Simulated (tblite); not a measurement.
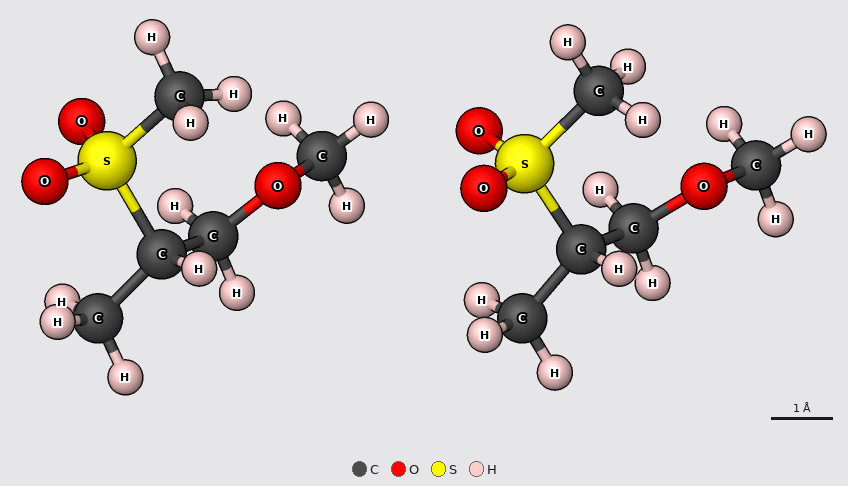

Two geometries of C₅H₁₂O₃S, drawn at one scale. One is the start of a relaxation, the other its converged end. Style: ball-and-stick. Shown at a tilt.

Level of theory: GFN2-xTB geometry optimisation, gas phase in tblite 0.8.0. 

**Which geometry has the lower energy?**

The left one is the relaxed one. The energy falls by 3.56 kcal/mol in 117 geometry steps. The largest move after the best rigid fit is that of an H atom, 0.85 Å. By element the largest moves are H 0.85 Å, O 0.53 Å, C 0.26 Å, S 0.20 Å. Some distances before and after: C–S 1.799 → 1.844 Å, C–S 1.782 → 1.816 Å, C–C 1.537 → 1.514 Å, C–O 1.430 → 1.410 Å. Bond angles that change, for instance: C–C–S 112.2° → 107.7°, O–S–O 120.8° → 117.0°, C–C–H 108.6° → 112.3°. Among other motions, groups turn about C–S by about 20°.

Cost: the GFN2-xTB geometry optimisation behind this (21 atoms in its input) took 0.69 s on one thread of Intel Xeon 6975P-C, with a peak memory of 0.18 GiB. The host was shared with other jobs, which can slow a run.
